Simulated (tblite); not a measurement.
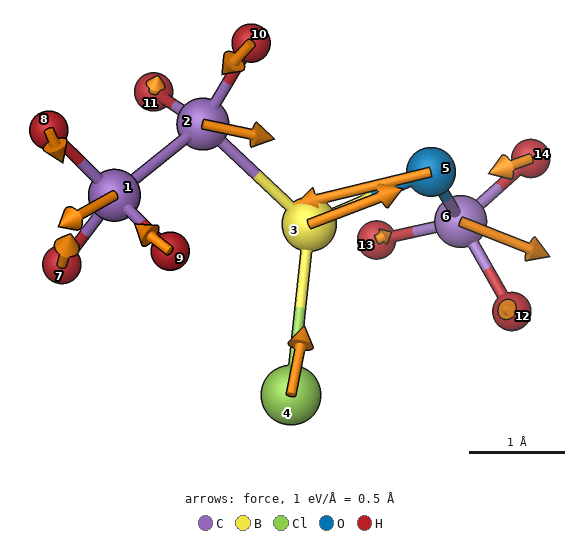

Starting geometry of C3H8BClO with the computed forces as orange arrows. A ball-and-stick model, seen from a free direction.

Method: GFN2-xTB geometry optimisation, gas phase (tblite). 

Q: Is this structure relaxed? If not, where do the atoms go?

A: It isn't relaxed: the largest force vector, on O5, is 3.00 eV/Å. The final displacements follow the starting forces only in part (cosine between the two patterns 0.32). Over 104 geometry steps the energy falls by 28.7 kcal/mol. The largest moves after the best rigid fit, 0.97 Å, are those of O5 and H13. By element the largest moves are O 0.97 Å, H 0.96 Å, Cl 0.60 Å, C 0.24 Å, B 0.14 Å. Near-neighbour distances that change, for instance: B3–O5 1.452 → 1.323 Å, B3–Cl4 1.843 → 1.758 Å, C1–C2 1.490 → 1.530 Å, C1–H7 1.121 → 1.087 Å. Bond angles that change, for instance: B3–O5–C6 106.9° → 127.7°, C1–C2–B3 105.9° → 115.5°, O5–C6–H12 105.9° → 111.5°. Among other motions, groups turn about O5–C6 by about 90°, B3–O5 by about 60°, C2–B3 by about 40°. Cost: 0.57 s on 1 thread of Arm Neoverse V1 (shared host).
